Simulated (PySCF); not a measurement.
# Cl2 (chlorine) at TPSS/aug-cc-pVTZ

Aim: the energy change on altering one bond length of Cl2 (chlorine) at TPSS/aug-cc-pVTZ, from 2 runs. 

Program for the calculation: PySCF 2.14.0.

2 further runs of the same task are left out: 2 set aside as unsound or not needed. Runs told in other sessions of the task aren't counted.

## (1) The system as given

Cl2 has 2 atoms, charge 0, and is taken as a singlet. SMILES: `ClCl`. The shape is that of a GFN2-xTB optimisation.

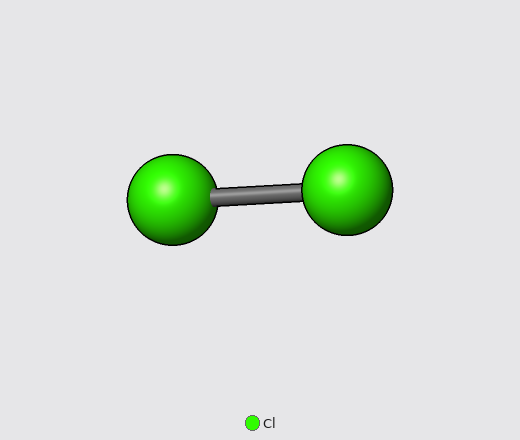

The structure, seen from a chosen angle (chlorine green).

## (2) The energy at TPSS/aug-cc-pVTZ

calc.py reads:

```python
from pyscf import gto, dft

mol = gto.M(
    atom='''
Cl       0.859850      -0.286310       0.440860
Cl      -0.859850       0.286310      -0.440860
''',
    charge=0,
    basis='aug-cc-pvtz',
    verbose=3,
    max_memory=1860,
)

mf = dft.RKS(mol)
mf.xc = 'tpss'
mf.grids.level = 5
mf.conv_tol = 1e-10
mf.kernel()
if not mf.converged:
    mf = mf.newton().run(mf.mo_coeff, mf.mo_occ)

energy = mf.e_tot
print('E(%s) = %.9f' % ('TPSS', energy))
```

On the command line:

```
$ OMP_NUM_THREADS=1 python calc.py
```

Output:

```text
converged SCF energy = -920.450100453419
E(TPSS) = -920.450100453
```

Wall time 11 s (1 thread of Intel Xeon Platinum 8259CL at 2.50GHz (Skylake/Cascade Lake), shared host); peak memory 0.54 GiB.

## (3) The distorted shape at the same level

run.py reads:

```python
from pyscf import gto, dft

mol = gto.Mole()
mol.atom = '''
Cl     2.112419    -0.703386     1.083074
Cl    -1.624881     0.541047    -0.833105
'''
mol.unit = 'bohr'
mol.charge = 0
mol.basis = 'aug-cc-pvtz'
mol.verbose = 3
mol.max_memory = 1860
mol.build()

mf = dft.RKS(mol, xc='tpss')
mf.conv_tol = 1e-10
mf.grids.level = 5
mf.kernel()
if not mf.converged:
    mf = mf.newton().run(mf.mo_coeff, mf.mo_occ)

etot = mf.e_tot
print('Final energy', etot)
```

On the command line:

```
$ OMP_NUM_THREADS=1 python run.py
```

Output:

```text
converged SCF energy = -920.431054750633
Final energy -920.4310547506326
```

Run time: 11 s. Hardware: 1 thread of Intel Xeon Platinum 8259CL at 2.50GHz (Skylake/Cascade Lake), shared host; peak memory 0.54 GiB.

## (4) Results

Level: TPSS/aug-cc-pVTZ.

| quantity | value |
| --- | --- |
| first shape: total energy | -920.45010 Eh |
| first shape: dipole moment | 0.00 D |
| first shape: HOMO energy | -7.49 eV |
| first shape: LUMO energy | -4.34 eV |
| first shape: HOMO–LUMO gap | 3.16 eV |
| distorted shape: total energy | -920.43105 Eh |
| distorted shape: dipole moment | 0.00 D |
| distorted shape: HOMO energy | -8.01 eV |
| distorted shape: LUMO energy | -6.35 eV |
| distorted shape: HOMO–LUMO gap | 1.66 eV |
| energy change with the Cl1–Cl2 bond stretched from 2.016 to 2.318 Å | 0.518 eV |

In words: With the Cl1–Cl2 bond stretched from 2.016 to 2.318 Å the energy rises by 0.52 eV (50.0 kJ/mol). The first shape isn't relaxed at this level, so the change isn't measured from a minimum.
